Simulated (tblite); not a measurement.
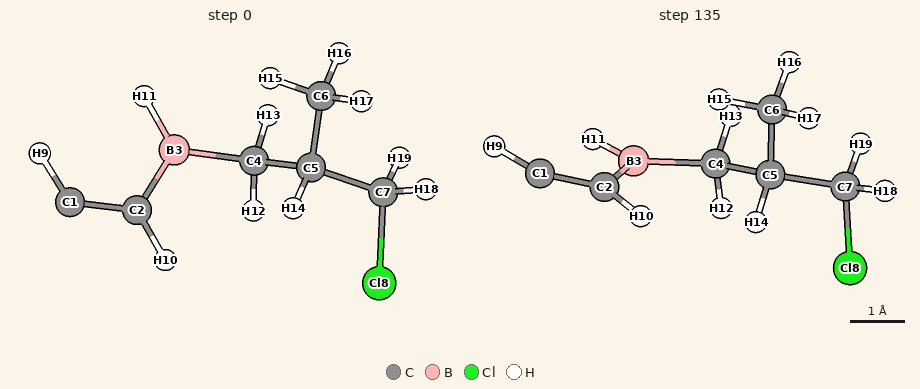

The structure of C₆H₁₁BCl (multiplicity 2) before (left) and after (right) a relaxation, at one scale.

A ball-and-stick model, seen at a tilt.

Computed with GFN2-xTB geometry optimisation, gas phase in tblite 0.8.0. 

Q: Summarise the run.

A: After 135 geometry steps the energy has fallen by 25.4 kJ/mol. The largest moves after the best rigid fit, 1.16 Å, are those of H10 and H11. By element the largest moves are H 1.16 Å, C 0.62 Å, Cl 0.56 Å, B 0.33 Å. Some distances before and after: C1–C2 1.340 → 1.304 Å, C4–H13 1.123 → 1.094 Å, C6–H15 1.114 → 1.087 Å, B3–C4 1.601 → 1.574 Å. Bond angles that change, for instance: C2–C1–H9 121.7° → 134.8°, B3–C4–C5 114.1° → 118.9°, C1–C2–B3 121.3° → 123.8°. Among other motions, groups turn about B3–C4 by about 50°. Cost: 1.1 s on 1 thread of Arm Neoverse V1, with other jobs on the host.
